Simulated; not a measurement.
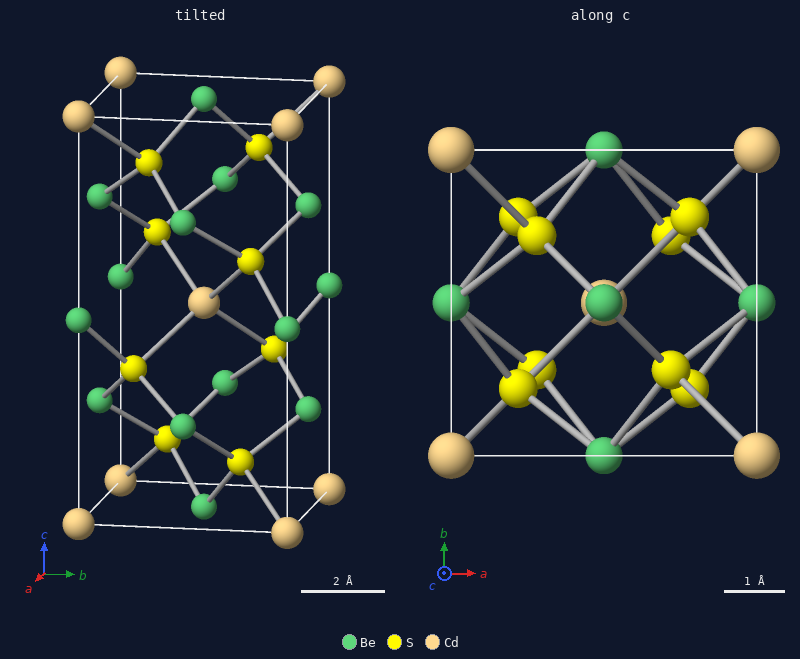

Ball-and-stick representation of a periodic structure, projected slightly off an axis and along the c axis. One conventional unit cell is framed, with atoms on its boundary repeated.

Be₃CdS₄, space group I-42m (No. 121), a = 5.153 Å, b = 5.153 Å, c = 10.090 Å, α = 90.00°, β = 90.00°, γ = 90.00°. The starting point was a structure type filled with these elements by a generator (whether the compound takes this form wasn't checked). Earlier steps of the study, as a rule a relaxation of our own, may have changed the cell and positions, so they can lie some per cent off the listed ones. A calculation with the program used it as input.

This one geometry was computed with an electronic-structure code (DFT, plane waves, PAW) at five levels of theory: PBE0, r2SCAN, PBE, HSE06 and PBE with spin-orbit coupling. It was relaxed beforehand with r2SCAN.

How does the band gap change with the level of theory?

Answer. PBE with spin-orbit coupling: a gap of 3.16 eV, direct; PBE: a gap of 3.19 eV, direct; r2SCAN: a gap of 3.61 eV, direct; HSE06: a gap of 4.11 eV, direct; PBE0: a gap of 4.82 eV, direct.

Collect the results in a table.

Answer.
| level | cutoff (eV) | k-mesh of the run's cell | gap (eV) | pressure (GPa) |
| --- | --- | --- | --- | --- |
| PBE0 | 420 | 4×4×4 | 4.82 | -0.6 |
| r2SCAN | 500 | 8×8×8 | 3.61 | 0.0 |
| PBE | 420 | 8×8×8 | 3.19 | 0.8 |
| HSE06 | 420 | 4×4×4 | 4.11 | -0.5 |
| PBE with spin-orbit coupling | 420 | 8×8×8 | 3.16 | 0.8 |

Gaps are taken on the k-mesh, the band path or extra points of each run.

Timing: 5 timed runs behind this (inputs of 8 atoms) took 5.1 to 38 s of wall time each (median 19 s), on 2 threads of AMD EPYC 7R13 (Zen 3), plus one NVIDIA H100 GPU for 3 of the runs. Among them: PBE band structure, 16 s on 2 threads; r2SCAN single point, 19 s on 2 threads; HSE06 single point, 38 s on one NVIDIA H100 GPU, with 2 threads; PBE0 single point, 38 s on one NVIDIA H100 GPU, with 2 threads. Each time covers all that its run computed. The hosts were shared, and the program was a development build.
